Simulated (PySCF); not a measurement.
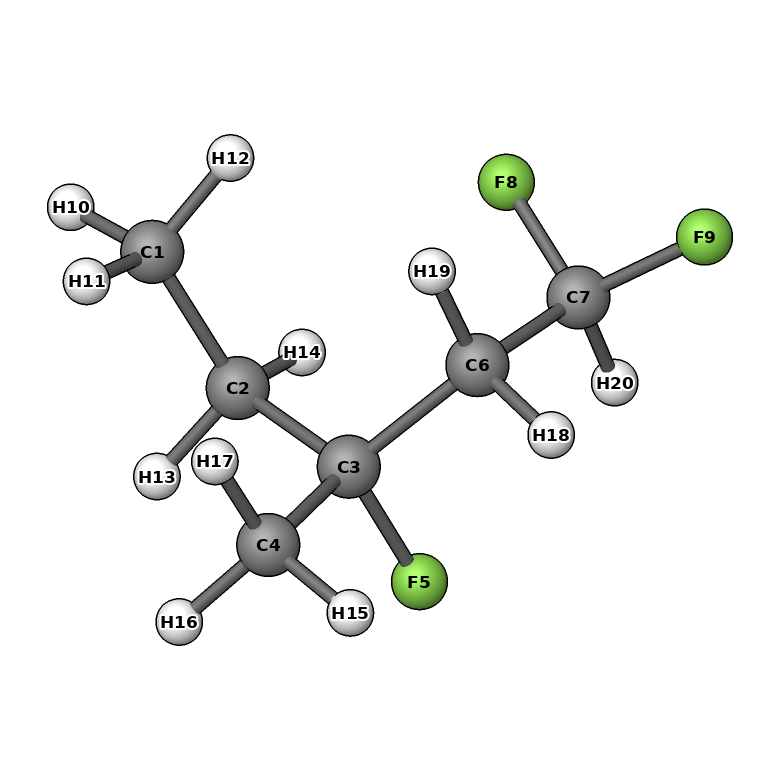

The questions are on isotropic NMR shieldings of the H atoms. Computed geometry: PBE0-D3(BJ)/def2-SVP optimisation. No frequency run is at hand to confirm it as a minimum. Properties computed with GIAO PBE0/pcSseg-1 NMR shielding, non-relativistic, IEF-PCM tetrahydrofuran (PySCF 2.14.0).

List the isotropic NMR shieldings of the H atoms.

```tsv
atom	σ (ppm)
H10	30.18
H11	30.52
H12	30.27
H13	29.75
H14	29.35
H15	29.83
H16	29.97
H17	29.74
H18	29.32
H19	29.11
H20	25.11
```

The PBE0/pcSseg-1 NMR shielding run behind this (20 atoms in its input) needed 20 s (wall time) on one thread of AMD EPYC 9R45, with a peak memory of 1.2 GiB. The host was shared, so the time is rough.
